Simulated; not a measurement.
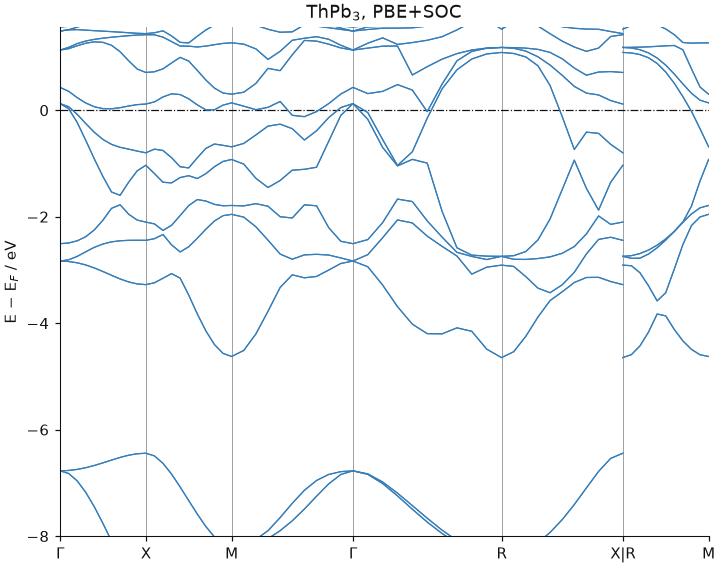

Band structure. Energies are counted from the Fermi level.

> Which Bravais lattice do the labels of the path belong to?

A simple cubic lattice: the path Γ–X–M–Γ–R–X|R–M runs through the special points of its Brillouin zone.

Input of the run:

```
crystal:
  lattice:
    - [4.8549982128, 0.0, 0.0]
    - [0.0, 4.8549982128, 0.0]
    - [0.0, 0.0, 4.8549982128]
  atoms:
    - { symbol: Th, position: [0.0, 0.0, 0.0] }
    - { symbol: Pb, position: [0.0, 0.5, 0.5] }
    - { symbol: Pb, position: [0.5, 0.5, 0.0] }
    - { symbol: Pb, position: [0.5, 0.0, 0.5] }
basis:
  ecutwfc: 420
  ecutrho_ratio: 4
kpoints:
  mp_grid: { grid: [6, 6, 6] }
  band_path:
    path:
      - [[0.0, 0.0, 0.0], [0.0, 0.5, 0.0], [0.5, 0.5, 0.0], [0.0, 0.0, 0.0], [0.5, 0.5, 0.5], [0.0, 0.5, 0.0]]
      - [[0.5, 0.5, 0.5], [0.5, 0.5, 0.0]]
    npoints: 10
hamiltonian:
  xc: pbe
scf:
  occupations: { method: gaussian, width: 0.05 }
output:
  forces: true
  stress: true
  eigenvalues: true
  populations: true
  hubbard: { sites: [{ species: Th, l: f }] }
  eigenstates:
    nscf_kmesh: { grid: [10, 10, 10] }
    de_dk: true
    e_range: [-2.5, 2.5]
  write_density: true
  write_potential: true
  elf: true
  volumetric_format: npy
magnetization:
  noncollinear: true
  spin_orbit: true
```

Command:
```bash
dft run input.yaml --threads 8 --pin off --max-ram 15360MiB --backend cpu --events-out ev --progress --plain --runs-dir out
```

> Does this material conduct, going by its bands?

A metal: 6 spinor bands cross the Fermi level along this path (the two partners of a degenerate pair count as two).

> Which levels at Γ lie nearest to the Fermi level?

At Γ the nearest levels lie 2.51 eV below and 0.12 eV above the Fermi level.

The PBE single point with spin-orbit coupling behind this (4 atoms in its input) took 26 s of wall time on 8 threads of Intel Xeon Platinum 8488C (Sapphire Rapids), with a peak memory of 1.6 GiB. The host was shared, and the program was a development build.
